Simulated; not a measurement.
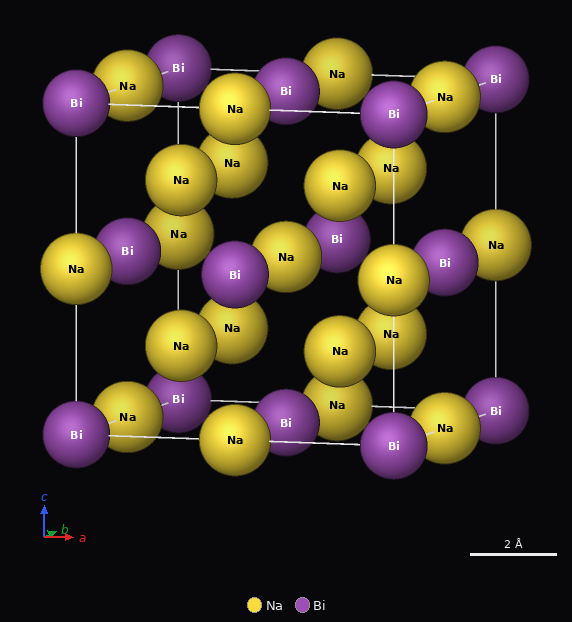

Figure 1. The structure (spheres-only view of the cell 4 times as large as that of the calculation, set on its symmetry axes, seen slightly off an axis).

## Run report: Na3Bi, single-point calculation

- system: Na3Bi (Fm-3m, 4 atoms in the cell)
- method: DFT, PBE, plane waves, PAW, no spin polarisation

The structure was built on a prototype by a generator. The geometry comes from this level: r2SCAN (a point of a series of volumes). It belongs to a series of runs on one base structure; here: volume +8%.

Input file:
```yaml
crystal:
  lattice:
    - [0.0, 3.9006678687, 3.9006678687]
    - [3.9006678687, 0.0, 3.9006678687]
    - [3.9006678687, 3.9006678687, 0.0]
  atoms:
    - { symbol: Na, position: [0.25, 0.25, 0.25] }
    - { symbol: Na, position: [0.75, 0.75, 0.75] }
    - { symbol: Na, position: [0.5, 0.5, 0.5] }
    - { symbol: Bi, position: [0.0, 0.0, 0.0] }
kpoints:
  mp_grid: { grid: [2, 2, 2] }
hamiltonian:
  xc: pbe
scf:
  occupations: { method: fermi_dirac, width: 0.02 }
  n_extra_bands: 5
output:
  forces: true
  stress: true
  eigenvalues: true
basis:
  ecutwfc: 260
```

Hardware: 2 threads of Arm Neoverse V1, 24 GiB of memory available, shared host.

Command:
```bash
dft run input.yaml --threads 2 --pin off --max-ram 2764MiB --backend cpu --events-out ev --progress --plain --runs-dir out
```

What the program printed:
```
Warning: basis.ecutwfc = 260 eV is below the records' recommended 420 eV, and the density's cutoff is lower with it unless basis.ecutrho_ratio is high enough to keep the records' density cutoff: compare with a run at a higher cutoff
scf.n_extra_bands = 5 over 21 filled bands (N_el = 42.0): the run solves 26 bands
Engine: dft, aarch64-unknown-linux-gnu
Pseudopotentials: kind: paw
Pseudopotential: Na, paw, valence charge 9, recommended cutoff 420 eV (normal), Na.paw
Pseudopotential: Bi, paw, valence charge 15, recommended cutoff 420 eV (normal), Bi.paw
Functional definition: PBE
  parameter kappa = 0.804
  parameter beta = 0.06672455060314922
  exchange = pbe_x(kappa = kappa, mu = beta*pi^2/3)
  correlation = pbe_c(beta = beta)
Crystal: 4 atoms, lattice volume = 118.699 Å³
Basis set: ecut = 260 eV, 1139 PW (Γ), exchange–correlation on 60×60×60 points (8 copies of the dense FFT grid, shifted against one another)
Bands: 26, of which v1, the nominal top of the filled ones, is band 21 counted from 1 (20 counted from 0)
Symmetry: 48 space group operations
Space group: Fm-3m (ITA 225), of the structure as read, at distance tolerance 4.9e-5 Å
k-points: 3 of 8
Non-local potential: Na, projectors of the file, l = 0: 3, l = 1: 2, l = 2: 1
Non-local potential: Bi, projectors of the file, l = 0: 2, l = 1: 2, l = 2: 2, l = 3: 2
PAW form: soft (Blöchl's): semilocal exchange-correlation on the pseudo side does not see the compensation charge
PAW one-centre angular grid: Na, 110 points (default); XC on 64 Gauss nodes
PAW one-centre angular grid: Bi, 590 points (default); XC on 64 Gauss nodes
Initial density: superposition of atomic densities (neutral atoms: chi_scale 0, normalization atom), corrected by the library's trained network
Initial wavefunctions: pseudopotential atomic-orbital guess
Functional: x = pbe(κ = 0.804, μ = 0.2195149727645171), c = pbe(β = 0.06672455060314922)
SCF iter   1: F=—  HF=-16854.948692 eV  |F-HF|=—  |Δ(HF+E_count)|=         —  Δρ=1.02e-2  dr2=1.14e-1  ethr=1.77e-3  ⟨swp⟩=5.7  Hψ=317  notcnv=0
preconditioner: auto → Resta (q_TF=auto, 2.295 Å⁻¹)  ε∞=3.0  [insulator: Δε(μ)=0.460 eV  Ē_g=6.766 eV  σ=0.020 eV  W_gap=0.67  n_scr=26 (ndim 8)  ℏωp=9.6 eV  f_vac=0.000  D(μ)=8.33/eV (n_scr^D=88)  ε∞_Penn≈3.0]
SCF iter   2: F=—  HF=-16854.907339 eV  |F-HF|=—  |Δ(HF+E_count)|=   4.14e-2  Δρ=4.00e-3  dr2=2.38e-2  ethr=2.72e-4  ⟨swp⟩=3.3  Hψ=181  notcnv=0  defer=1
SCF iter   3: F=—  HF=-16854.900775 eV  |F-HF|=—  |Δ(HF+E_count)|=   6.56e-3  Δρ=8.01e-4  dr2=1.32e-3  ethr=5.66e-5  ⟨swp⟩=2.7  Hψ=106  notcnv=0  defer=1
SCF iter   4: F=—  HF=-16854.900777 eV  |F-HF|=—  |Δ(HF+E_count)|=   1.74e-6  Δρ=2.57e-4  dr2=1.12e-4  ethr=3.15e-6  ⟨swp⟩=2.0  Hψ=102  notcnv=0  defer=1
SCF iter   5: F=—  HF=-16854.900786 eV  |F-HF|=—  |Δ(HF+E_count)|=   8.55e-6  Δρ=3.64e-5  dr2=1.91e-6  ethr=2.66e-7  ⟨swp⟩=2.0  Hψ=90  notcnv=0  defer=1
SCF iter   6: F=—  HF=-16854.900712 eV  |F-HF|=—  |Δ(HF+E_count)|=   7.36e-5  Δρ=1.38e-5  dr2=2.07e-7  ethr=4.56e-9  ⟨swp⟩=2.0  Hψ=141  notcnv=0  defer=1
SCF iter   7: F=-16854.900712 eV  HF=-16854.900712 eV  |F-HF|=1.58e-9  |Δ(HF+E_count)|=   3.28e-8  Δρ=2.48e-6  dr2=9.70e-9  ethr=2.38e-10  ⟨swp⟩=7.0  Hψ=316  notcnv=0
SCF 1 converged in 7 iterations: F = -16854.900712 eV  dr2 = 9.70e-9
  greatest PAW one-centre occupation: 1.012 electrons in one spin orbital (limit 2), on the Na atom at site 1 (counted from 0), in its partial waves of l = 1
```

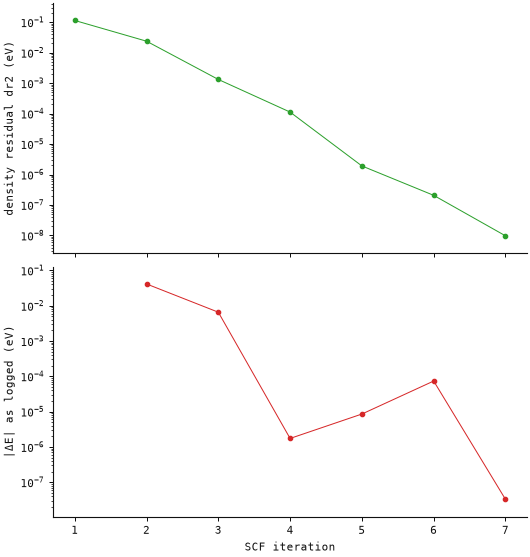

Figure 2. Convergence of the self-consistent field: density residual dr2 and size of the energy change against the SCF iteration. The residual falls at every step.

```
SCF converged after 7 iterations
Free energy (F): -16854.900712 eV
Harris-Foulkes:  -16854.900712 eV  (|F-HF|=1.58e-9)
Internal energy: -16854.891161 eV  (E = F + TS)
E sigma→0 (E₀):  -16854.895937 eV
Entropy (-TS):   -0.009551 eV (-2.388 meV/atom)
Fermi energy:    4.646528 eV
--- Per-component energies (eV) ---
  E_band       = -809.380328
  E_kinetic    = 677.156950
  E_local      = -5622.098104  (includes V_loc(G=0)·N_el)
  E_nonlocal   = 892.677691
  E_hartree    = 1973.785313
  E_xc         = -269.478250
  E_vxc        = -296.376095  (∫ρ·V_xc dr)
  E_paw        = -11452.737673  (= ΣΔE_a)
  E_vpaw       = -408.304362  (= ΣTr[D̂ρ^β])
  E_aug_tail   = -0.008180  (compensation charges beyond the density's cutoff)
  E_ewald      = -3054.188908
  E_smearing   = -0.009551  (= −TS)
  E_closure    = 0.000000  (closes the sum)
  Σ components = -16854.900712   (vs F -16854.900712, Δ=0.00e0)
--- Forces (eV/Å), atoms counted from 1 ---
  atom   1  Na    -0.00000000    -0.00000000     0.00000000
  atom   2  Na    -0.00000000     0.00000000    -0.00000000
  atom   3  Na    -0.00000000     0.00000000     0.00000000
  atom   4  Bi    -0.00000000    -0.00000000     0.00000000
  max |Σ_I F_I| component: 6.94e-18 eV/Å
--- Stress (GPa, compression-positive) ---
        0.549752       0.000000       0.000000
        0.000000       0.549752      -0.000000
        0.000000      -0.000000       0.549752
  P = ⅓ Tr σ = 0.5498 GPa (5.498 kbar)
--- Band table (eV) ---
  k-point 0: bands = ["-48.9317", "-48.0703", "-48.0672", "-20.8230", "-20.8230", "-20.8230", "-19.9694", "-19.9694", "-19.9694", "-19.9632", "-19.9632", "-19.9632", "-16.6321", "-16.6321", "-16.6321", "-16.6249", "-16.6249", "-4.9103", "3.9464", "4.6327", "4.6327", "4.6327", "8.1037", "8.1037", "8.1037", "9.7546"]
  k-point 1: bands = ["-48.9327", "-48.0698", "-48.0698", "-20.8336", "-20.8310", "-20.8310", "-19.9759", "-19.9756", "-19.9734", "-19.9734", "-19.9733", "-19.9733", "-16.6531", "-16.6407", "-16.6407", "-16.6352", "-16.6352", "-4.6996", "1.9389", "4.3408", "4.3408", "5.5945", "7.5040", "7.5040", "8.2127", "10.6610"]
  k-point 2: bands = ["-48.9320", "-48.0703", "-48.0680", "-20.8295", "-20.8253", "-20.8253", "-19.9898", "-19.9686", "-19.9686", "-19.9657", "-19.9657", "-19.9539", "-16.6386", "-16.6386", "-16.6316", "-16.6315", "-16.6281", "-4.6381", "2.3036", "3.6740", "3.6740", "4.8687", "6.5649", "10.1930", "10.1930", "10.6629"]
```

Summary:

| quantity | value |
| --- | --- |
| outcome | converged |
| space group (tolerance 0.01 Å) | Fm-3m (225) |
| electrons treated | 42 |
| free energy | −16854.9007 eV |
| Fermi energy | 4.647 eV |
| band gap | none (metallic) |
| pressure | 0.55 GPa |
| largest force (length of the vector) | under 0.001 eV/Å |
| peak memory | 0.27 GiB |

Notes:

The program warns: the cutoff is below the recommended one. Spin–orbit coupling is left out, which matters for Bi. The k-point mesh is coarse for a cell of this size, so the results may not be converged.

The PBE single point behind this (4 atoms in its input) took 0.41 s of wall time on 2 threads of Arm Neoverse V1. The machine was shared with other jobs. The program was a development build.
